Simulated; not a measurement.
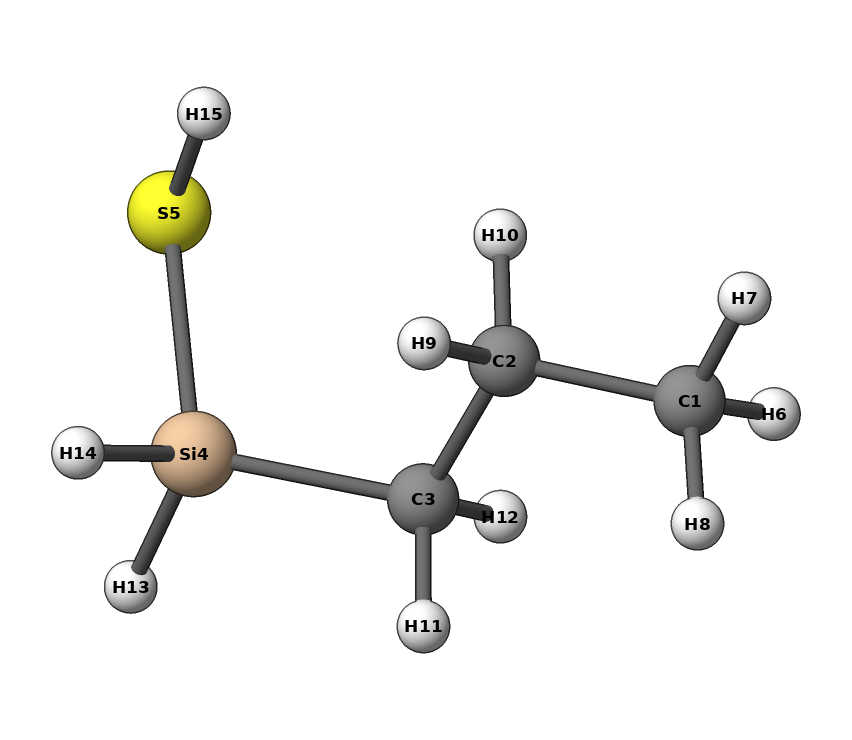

The questions are on Mulliken charges. The computed structure is the end point of a PBE-D4/def2-SVP optimisation. No frequency run is at hand to confirm it as a minimum. Level of theory: RKS PBE-D4/def2-SVP.

Q: Which atom carries the highest charge (most positive or least negative)?

A: Si4 (0.33 e).

Q: And the lowest?

A: S5 (−0.25 e).

List the Mulliken charges.

```
atom  value (e)
  C1      −0.04
  C2      −0.06
  C3      −0.23
 Si4       0.33
  S5      −0.25
  H6       0.03
  H7       0.03
  H8       0.03
  H9       0.03
 H10       0.02
 H11       0.05
 H12       0.06
 H13      −0.04
 H14      −0.05
 H15       0.09
```

Mulliken values depend strongly on the basis set and can even reverse the polarity of a bond.

Run time: the run behind this (15 atoms in its input) took 22 s (wall time) on 2 threads of AMD EPYC 7R13. The host was shared with other jobs. The program was a development build.
